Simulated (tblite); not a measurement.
**Energy and gradient calculation of CH4GaO2**

CH4GaO2, multiplicity 2, computed with GFN1-xTB, U-SCC (tblite 0.8.0).

A bond length was changed on purpose from its optimised value.

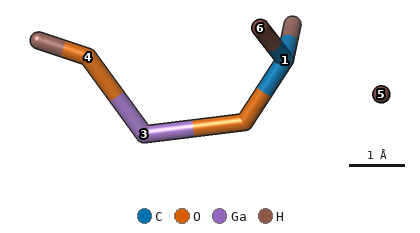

**Figure 1.** The structure as given in the input (stick view, seen at a tilt; atoms are numbered from 1 in the order of the input). Sticks mark near contacts.

## Results in brief

- outcome: converged
- total energy: −14.871774 hartree
- largest force: 2.888 eV/Å
- dipole moment: 3.67 D
- hardware: 1 thread of Intel Xeon @ 2.50GHz (Skylake/Cascade Lake), 189 GiB of memory available, shared host
- peak memory: 0.067 GiB

## The input (run.py)
```python
import json
import numpy as np
from ase import Atom, Atoms
from tblite.ase import TBLite
from ase.units import Hartree
from ase.units import Debye

mol = Atoms([
    Atom("C", (-0.303108, 0.302600, -0.581572)),
    Atom("O", (0.772182, -0.344470, 0.035698)),
    Atom("Ga", (0.821822, -1.876110, 1.107218)),
    Atom("O", (-0.740118, -2.612240, 1.531508)),
    Atom("H", (0.348710, 2.092760, -1.101090)),
    Atom("H", (-1.154338, 0.431300, 0.093338)),
    Atom("H", (-0.634528, -0.229040, -1.477992)),
    Atom("H", (-1.138518, -3.334210, 2.009188)),
])
start = mol.get_positions()

mol.calc = TBLite(
    method="GFN1-xTB",
    charge=0,
    multiplicity=2,
    accuracy=0.1,
    spin_polarization=1.0,
    verbosity=0,
)
print(f"E: {mol.get_potential_energy() / Hartree:.6f} Eh")
print(f"Dipole: {np.linalg.norm(mol.get_dipole_moment()) / Debye:.4f} D")
print("Charges:", np.round(mol.get_charges(), 4))
print("Forces (eV/angstrom):")
for a, F in zip(mol, mol.get_forces()):
    print(f"{a.symbol:<2} {F[0]:11.6f} {F[1]:11.6f} {F[2]:11.6f}")
json.dump(dict(energy=mol.get_potential_energy(), forces=mol.get_forces().tolist(), dipole=mol.get_dipole_moment().tolist(), charges=mol.get_charges().tolist(),
               symbols=mol.get_chemical_symbols(), start=start.tolist(), final=mol.positions.tolist()), open("results.json", "w"))
```

Launch command:
```bash
python run.py
```

## The program's output
```
E: -14.871774 Eh
Dipole: 3.6690 D
Charges: [ 0.2238 -0.4728  0.5345 -0.6035 -0.0662  0.0271  0.0204  0.3367]
Forces (eV/angstrom):
C     1.998233   -0.068871    0.698298
O    -1.463966    1.761054   -1.158766
Ga    1.328055   -0.118205    0.062713
O    -1.051038   -0.197062    0.089359
H    -1.032599   -2.598098    0.723208
H     0.110476    0.717328   -0.108095
H     0.168432    0.558139   -0.349410
H    -0.057594   -0.054284    0.042693
```

Timing: the tblite run behind this (8 atoms in its input) took 0.42 s (wall time) on one thread of Intel Xeon at 2.5 GHz (Skylake/Cascade Lake). The machine was shared with other jobs.
